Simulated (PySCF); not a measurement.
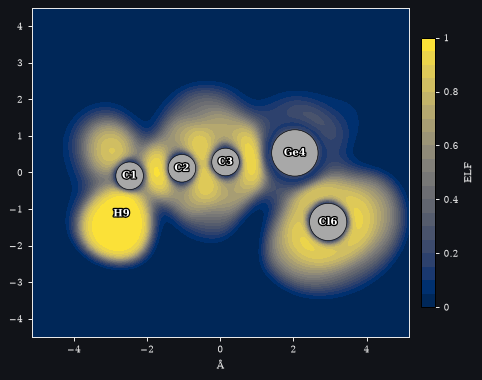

*C$_{3}$H$_{6}$ClGeN. Electron localisation function on the plane of atoms C3, Ge4 and Cl6. Grey discs cover the atomic cores.*

Geometry: GFN2-xTB.

All numbers below come from PBE0/def2-SVPD, SCF density, gas phase (PySCF).

```xyz
12

C     2.7638   -0.5521    0.0354
C     1.3995   -0.0846    0.1314
C     0.2679    0.3218    0.2217
Ge   -1.5476    0.9156    0.3070
N    -2.7959   -0.4000    0.3441
Cl   -1.9622    2.0189   -1.4262
H     2.7780   -1.6180   -0.1904
H     3.2831   -0.3815    0.9780
H     3.2825   -0.0146   -0.7577
H    -1.7574    1.7564    1.5417
H    -2.9840   -0.8761   -0.5270
H    -2.7265   -1.0863    1.0805
```

**What do the fields say about this system?**

- Atoms in the plane: C, Ge, Cl and H.
- C–C (1.21 Å): the ELF peaks at about 0.85 between the atoms (a multiple bond).
- C–Ge (1.91 Å): the ELF peaks at about 0.95 in the valence shell of C, 0.7 Å from its nucleus, and is about 0.65 at the midpoint.
- Ge–Cl (2.10 Å): the ELF peaks at about 0.85 in the valence shell of Cl, 0.8 Å from its nucleus, and is about 0.65 at the midpoint.
- C–H (1.09 Å): the ELF climbs to about 1 towards the hydrogen, as it does in any bond to H; a covalent bond by its length.
- The ELF also peaks beside Cl6, away from the bonds: lone-pair regions.

Timing: the TDDFT PBE0/def2-SVPD run behind this (12 atoms in its input) took 41 s of wall time on one thread of Intel Xeon Platinum 8488C, with a peak memory of 0.82 GiB. The host was shared, so the time is rough.
